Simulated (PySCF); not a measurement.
## Electronic structure of C6H9ClN2Si (SMILES Nc1ccc([SiH2]CCl)nc1) in real space

```xyz
19

N     3.4481   -0.7344   -0.7992
C     2.1980   -0.3096   -0.4298
C     2.0112    0.8295    0.3580
C     0.7339    1.1669    0.7544
C    -0.3460    0.3773    0.3651
Si   -2.1268    0.7613    0.8477
C    -3.2086   -0.6277    0.1187
Cl   -4.9143   -0.3402    0.5497
N    -0.1628   -0.7091   -0.3866
C     1.0497   -1.0396   -0.7660
H     4.1974   -0.0641   -0.7515
H     3.5058   -1.3996   -1.5518
H     2.8642    1.4291    0.6467
H     0.5604    2.0410    1.3633
H    -2.5572    2.0516    0.2958
H    -2.2821    0.7870    2.3066
H    -2.9491   -1.6090    0.5071
H    -3.1628   -0.6677   -0.9664
H     1.1312   -1.9334   -1.3742
```

Geometry: GFN2-xTB.

Computed with PBE0/pcSseg-1, SCF density, gas phase, non-relativistic (PySCF 2.14.0).

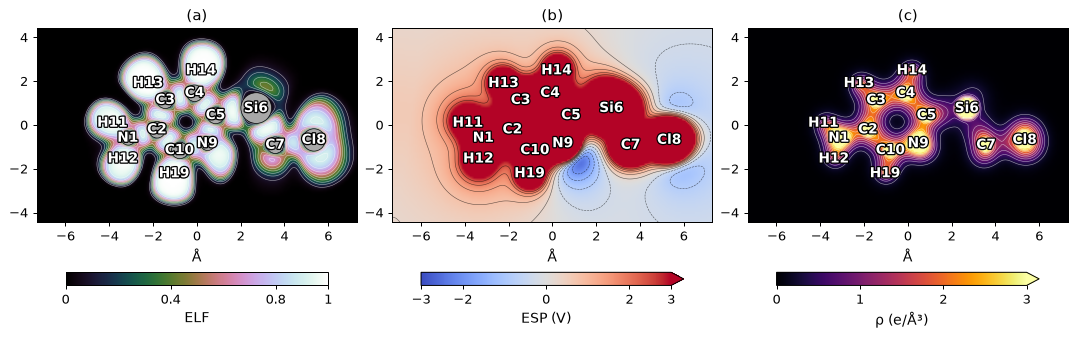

Figure 1. (a) electron localisation function; (b) molecular electrostatic potential; (c) total electron density on the plane of atoms C5, N9 and C10. Grey discs cover the atomic cores in the ELF map.

Q: Describe what can be read from this map.

A: The plane passes through N, C, Si, Cl and H nuclei.
C–N (1.31 Å): ρ is about 2.5 e/Å³ halfway; the ELF peaks at about 0.90 between the atoms; a covalent bond.
C–C (1.38 Å): ρ is about 2.1 e/Å³ halfway; the ELF peaks at about 0.95 between the atoms, as expected for a covalent bond.
C–Cl (1.78 Å): ρ at the midpoint is about 1.3 e/Å³; the ELF peaks at about 0.90 between the atoms (a shared electron pair).
C–Si (1.88 Å): ρ is about 0.96 e/Å³ halfway; the ELF peaks at about 1 between the atoms: a covalent bond.
N–H (1.01 Å): the density is about 2.9 e/Å³ at the midpoint; the ELF climbs to about 1 towards the hydrogen, as it does in any bond to H; a covalent bond by its length.
The ELF also peaks beside Cl8 and N9, away from the bonds: lone-pair regions.
In this plane, outside the dense part of the molecule, the potential is most negative (−2.4 V) near N9.

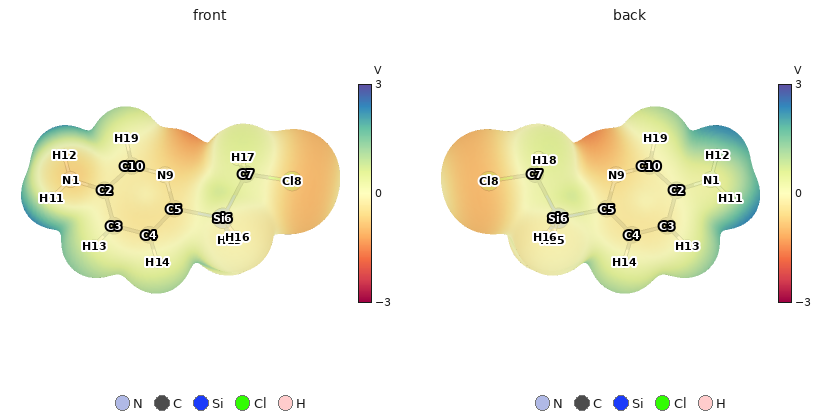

Figure 2. The molecular electrostatic potential painted on the density surface at 0.002 e/bohr³, seen from the front and from behind; the colour scale runs from red (negative) to blue (positive).

Q: Describe the electrostatic potential map.

A: The most negative region (about −1.4 V) lies over N9, the most positive (about +2.3 V) over H11 and H12. N9 is a likely acceptor of a hydrogen bond.

Q: What dipole moment does the calculation give?

A: Its dipole moment is 6.35 D.

Timing: the PBE0/pcSseg-1 NMR shielding run behind this (19 atoms in its input) took 1.9 min of wall time on one thread of Arm Neoverse N1, with a peak memory of 1.1 GiB. The host was shared, so the time is rough.
